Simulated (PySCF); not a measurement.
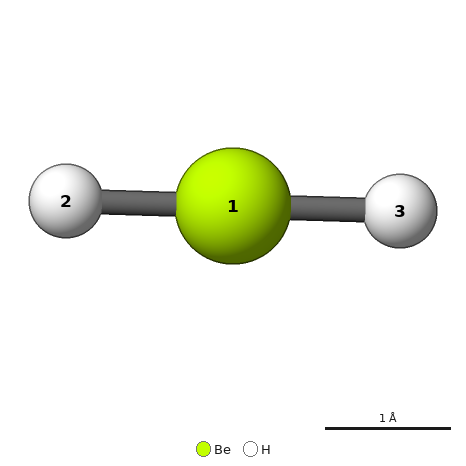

Atoms carry their numbers in the input. The computed structure is the end point of a PBE0-D3(BJ)/def2-SVP optimisation. No frequency run is at hand to confirm it as a minimum.

Give the bond lengths.

```tsv
bond	length (Å)
Be1–H2	1.339
Be1–H3	1.340
```

Timing: the PBE0-D3(BJ)/def2-SVP geometry optimisation behind this (3 atoms in its input) took 1.4 s (wall time) on one thread of Arm Neoverse N1, with a peak memory of 0.21 GiB. The host was shared with other jobs.
